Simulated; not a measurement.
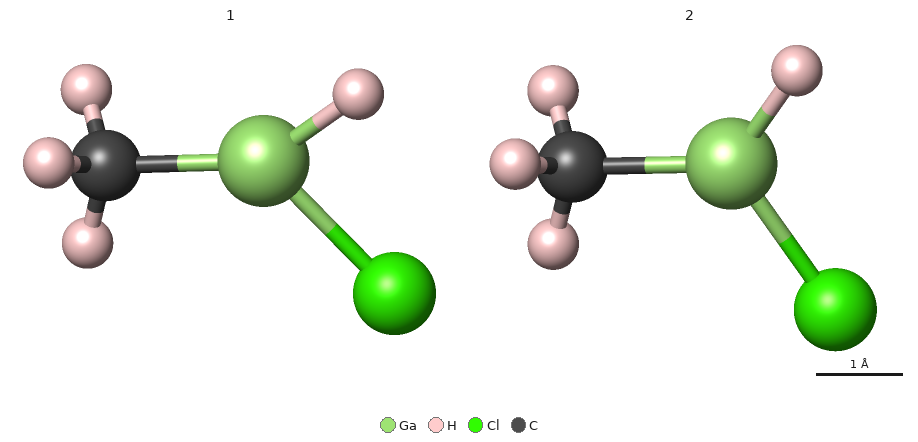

Two geometries of CH₄ClGa, drawn at one scale. One is the start of a relaxation, the other its converged end. The picture is a ball-and-stick view, seen from a free direction.

Level of theory: RKS r2SCANh-D4/def2-SVP. Settings: no spin polarisation; force threshold 0.03 eV/Å; at most 50 steps.

> Which one is relaxed?

Structure 2 is the relaxed one. The run was meant to prepare an end point of a later path (reaction) calculation, from a guessed geometry; whether the relaxed structure still is that end point isn't judged here. The largest move after the best rigid fit is that of an H atom, 0.37 Å. Largest moves by element: H 0.37 Å, Cl 0.33 Å, Ga 0.11 Å, C 0.09 Å. Some distances before and after: Cl–Ga 2.206 → 2.163 Å, C–Ga 1.936 → 1.946 Å, Ga–H 1.547 → 1.555 Å. Bond angles that change, for instance: H–Ga–Cl 86.4° → 113.9°, H–Ga–C 147.3° → 129.6°, Cl–Ga–C 126.2° → 116.5°. Over 4 geometry steps the energy falls by 9.22 kcal/mol. The largest force component goes from 1.2 to 0.013 eV/Å.

The r2SCANh-D4/def2-SVP relaxation behind this (7 atoms in its input) took 20 s (wall time) on 2 threads of Arm Neoverse V1, with a peak memory of 0.19 GiB. The host was shared, so the time is rough. The program was a development build.
